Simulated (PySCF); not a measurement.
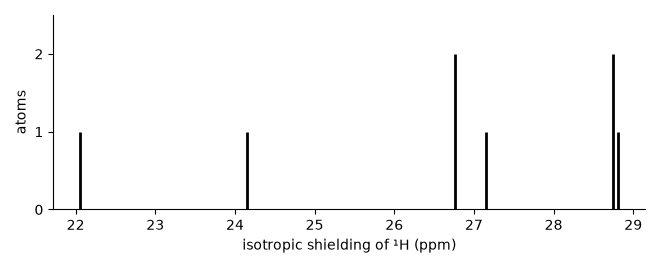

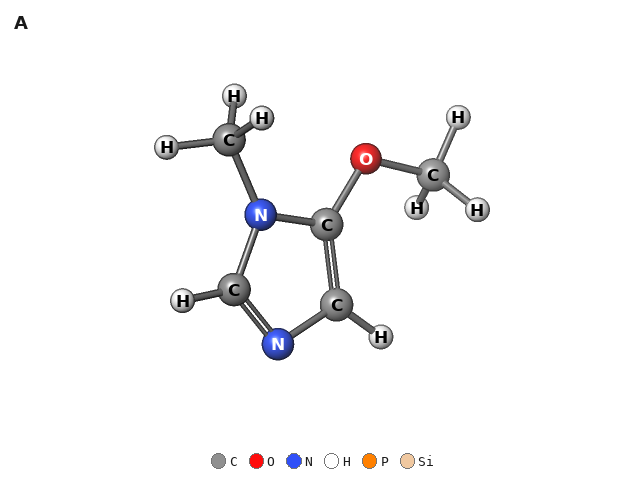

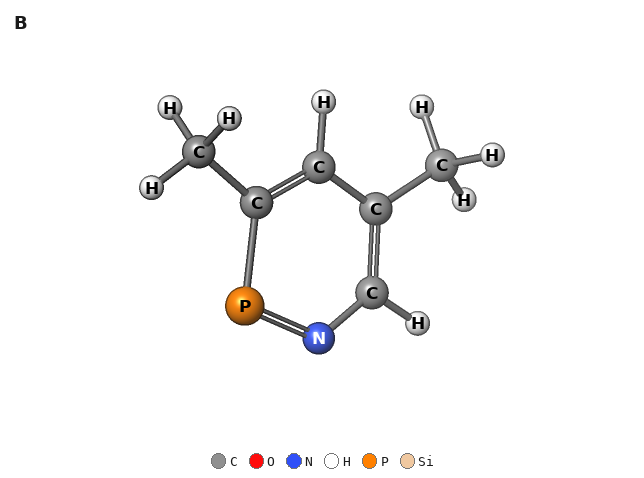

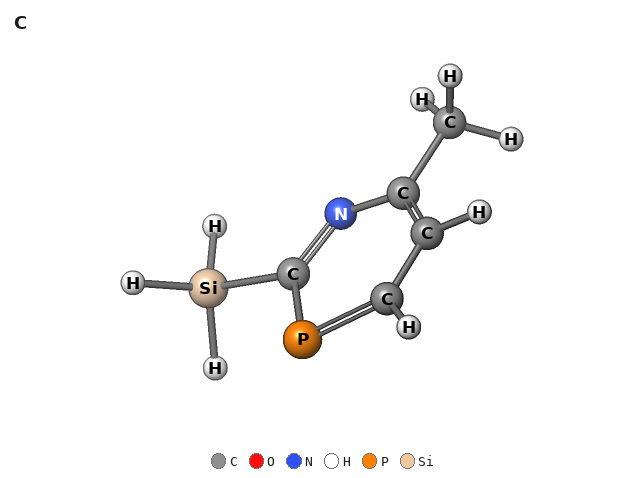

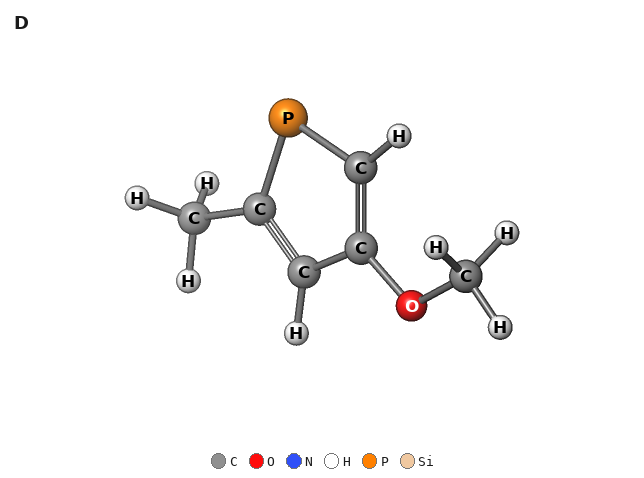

The sticks are computed shieldings of one of the molecules, for one fixed geometry (GFN2-xTB) with near-equal lines merged to their mean. Low shielding means a high chemical shift. Method: GIAO PBE0/pcSseg-1 NMR shielding, non-relativistic, gas phase (PySCF 2.14.0).

> Match the spectrum to a structure.

C, `Cc1ccpc([SiH3])n1`. Its 8 H atoms give lines at 22.06, 24.15, 26.76 (2 atoms), 27.15, 28.74 (2 atoms), 28.81 ppm.

The geometry is semi-empirical. Around P, Si such bond lengths and angles can be off by a tenth of an ångström or more and by several degrees, and values that hang on the shape move with them.

Cost: 4 timed runs behind this (PBE0/pcSseg-1 NMR shielding; inputs of 16 atoms) took 19 to 30 s of wall time each, on one thread of Arm Neoverse V1 or Arm Neoverse V2. The hosts were shared with other jobs.
